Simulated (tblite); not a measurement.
```xyz
24
charge 0, multiplicity 1
Si    3.6797    1.4745   -0.4517
Si    2.4837    0.7818    1.4035
Si    1.4768   -1.3067    1.2066
Si   -0.0285   -1.4800   -0.5445
C    -1.2409   -0.0180   -0.4788
C    -2.4087   -0.0243   -1.4853
C    -3.4030    0.1505   -0.3297
C    -2.2584   -0.0159    0.6795
H     4.2987    2.7951   -0.3169
H     4.7650    0.5442   -0.7740
H     2.8243    1.5412   -1.6406
H     3.3399    0.8602    2.5985
H     1.4351    1.7772    1.6941
H     0.8397   -1.7115    2.4712
H     2.5261   -2.3244    1.0239
H     0.6255   -1.4313   -1.8619
H    -0.8460   -2.7031   -0.5641
H    -0.6957    0.9283   -0.5193
H    -2.3980    0.7804   -2.2188
H    -2.5224   -0.9688   -2.0151
H    -4.1863   -0.6032   -0.2706
H    -3.8660    1.1356   -0.3035
H    -2.1487    0.7951    1.3983
H    -2.3038   -0.9571    1.2268
```

What structure does this define?

The molecule is C₄H₁₆Si₄. Its SMILES string is `[SiH3][SiH2][SiH2][SiH2]C1CCC1`. Independent rings (smallest set): 1 of 4 members. Among its groups: Si–H bond. This geometry has C1 symmetry. Coordination, clear cases only: 4 Si tetrahedral.

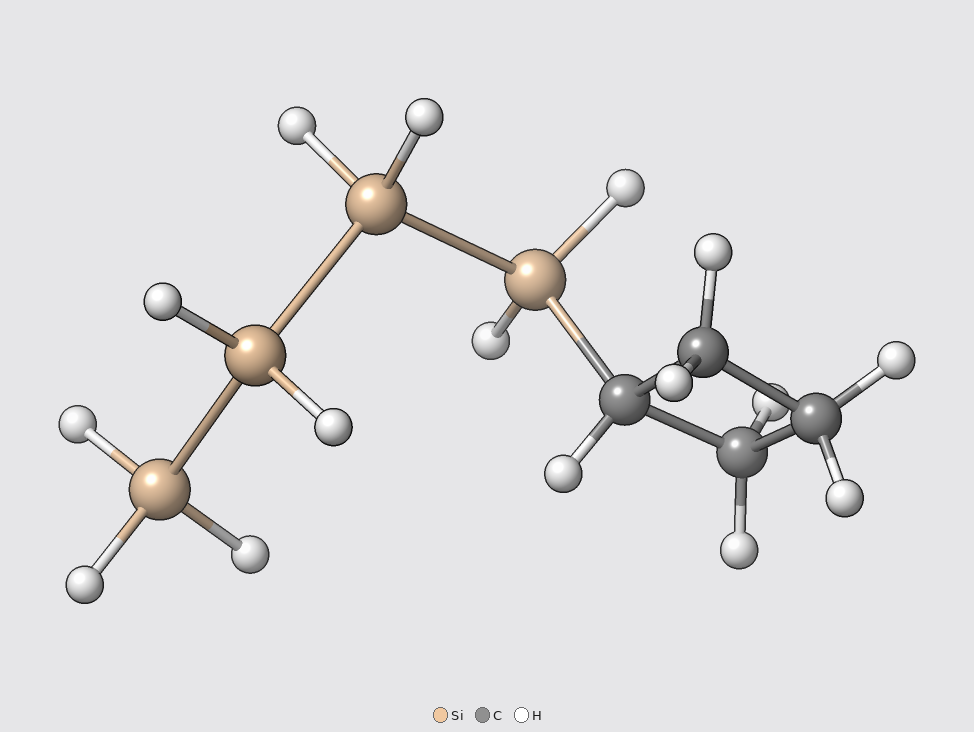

The picture comes from a calculation with tblite.

Time and hardware: the GFN2-xTB harmonic vibrations run behind this (24 atoms in its input) took 1.4 s of wall time on one thread of Arm Neoverse V2, with a peak memory of 0.18 GiB. The host was shared, so the time is rough.
